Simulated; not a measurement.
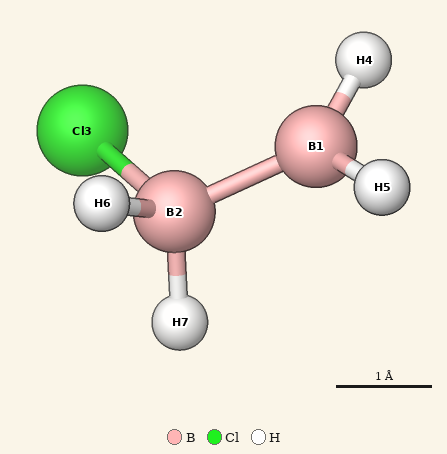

Fig. 1: The starting structure (ball-and-stick view, seen at a tilt; atoms are numbered from 1 in the order of the input). Bond lengths as drawn: B–B 1.67 Å, B–Cl 1.94 Å and B–H 1.19 to 1.21 Å.

# Geometry relaxation of B2H4Cl (charge −1)

The run: geometry relaxation of B2H4Cl, charge −1, SMILES B[BH2-]Cl. Method and program: rPW86x+nonec/pc-1, RKS, spin_orbit.

The geometry comes from this level: GFN2-xTB.

**Input file**
```yaml
basis:
  gaussian:
    orbitals: pc-1.json
crystal:
  periodic: [false, false, false]
  atoms:
    - {symbol: B, position_ang: [-0.832540, -0.102690, -0.575030]}
    - {symbol: B, position_ang: [0.541540, 0.210460, 0.317780]}
    - {symbol: Cl, position_ang: [1.136380, -1.313640, 1.363130]}
    - {symbol: H, position_ang: [-1.443690, -1.119080, -0.629330]}
    - {symbol: H, position_ang: [-1.303990, 0.752440, -1.259920]}
    - {symbol: H, position_ang: [0.393860, 1.085900, 1.146030]}
    - {symbol: H, position_ang: [1.508450, 0.486610, -0.362670]}
relax:
  max_steps: 40
  max_displacement: 0.05
total_charge: -1
hamiltonian:
  xc:
    text: |
      parameter a = 0.1
      exchange = (1 - a)*rpw86_x + a*exact_x
      correlation = 0
  pseudopotentials: {relativity: spin_orbit}
accuracy: low
```

Hardware: 1 thread of Arm Neoverse V2, 128 GiB of memory available, shared host.

Command:
```bash
dft run run.yaml --threads 1 --pin off --max-ram 2610MiB --events-out events.jsonl --progress --plain --runs-dir runs
```

**The program's output**
```
Error: YAML parse error: error: line 24 column 34: unknown variant `spin_orbit`, expected one of scalar, none
  --> <input>:24:34
   |
22 |       exchange = (1 - a)*rpw86_x + a*exact_x
23 |       correlation = 0
24 |   pseudopotentials: {relativity: spin_orbit}
   |                                  ^ unknown variant `spin_orbit`, expected one of scalar, none
25 | accuracy: low
   |
```

**What the run reported**

```tsv
quantity	value
outcome	refused by the program
```

**Diagnosis**

Some settings of this run were drawn to be unusual or wrong (relativity set to spin_orbit (from none)). The program refused the input: “YAML parse error: error: line 24 column 34: unknown variant `spin_orbit`, expected one of scalar, none --> <input>:24:34 | 22 | exchange = (1 - a)*rpw86_x + a*exact_x 23 | correlation = 0 24 | pseudopotentials: {relativity: spin_orbit} | ^ unknown variant `spin_orbit`, expected one of scalar, none 25 | accuracy: low |” The input asks for low accuracy.

Timing: the run behind this (7 atoms in its input) lasted 0.02 s of wall time on one thread of Arm Neoverse V2. The machine was shared, and the program was a development build.
